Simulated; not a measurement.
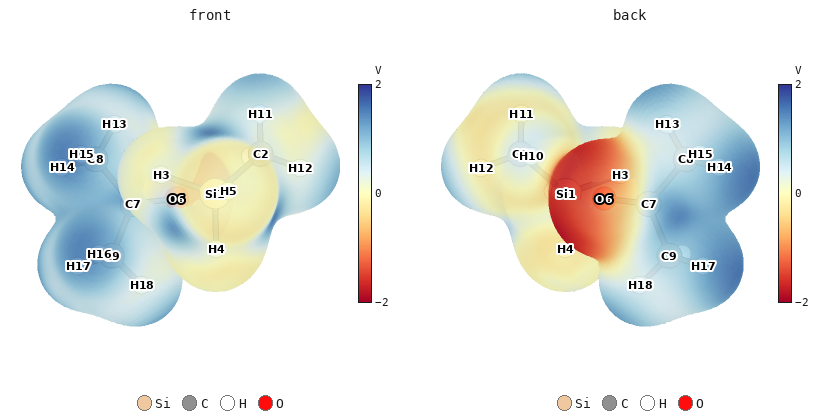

Figure 1: CH$_{6}$Si···C$_{3}$H$_{6}$O. The electrostatic potential painted on the density surface at 0.004 e/bohr³, seen from the front and from behind; red is negative and blue positive.

The reactant side of a reaction path; geometry: PBE0-D4/def2-TZVP.

Computed with RKS PBE0-D4/def2-TZVPP.

```xyz
18

Si   -1.6403   -0.7941    1.2242
C    -0.5327   -0.4242    2.6791
H    -1.6520    0.3411    0.2571
H    -1.1952   -2.0093    0.4905
H    -3.0480   -1.0131    1.6599
O     1.6131   -0.1578    0.0478
C     1.1511    0.2694   -0.9829
C     0.9760    1.7443   -1.2201
C     0.7078   -0.6461   -2.0908
H     0.4886   -0.2566    2.3323
H    -0.8742    0.4671    3.2102
H    -0.5295   -1.2591    3.3833
H     1.3418    2.3082   -0.3642
H     1.5102    2.0503   -2.1239
H    -0.0818    1.9686   -1.3847
H    -0.3625   -0.5120   -2.2725
H     1.2224   -0.3946   -3.0222
H     0.9052   -1.6821   -1.8231
```

Question: Describe the electrostatic potential map.

Answer: The most negative region (about −1.8 V) lies over O6, the most positive (about +1.6 V) over Si1, H14, H15 and H17. O6 is a likely acceptor of a hydrogen bond.

Cost: the PBE0-D4/def2-TZVPP run behind this (18 atoms in its input) needed 2.2 s (wall time) on one NVIDIA H100 GPU, with 4 threads of AMD EPYC 7R13. Command: `dft run in.yaml --threads 4 --pin off --events-out ev --progress --plain --max-ram 46080MiB --backend cuda --devices 0, --max-vram 37GiB`. The host and GPU were shared, so the time is rough. The program was a development build.
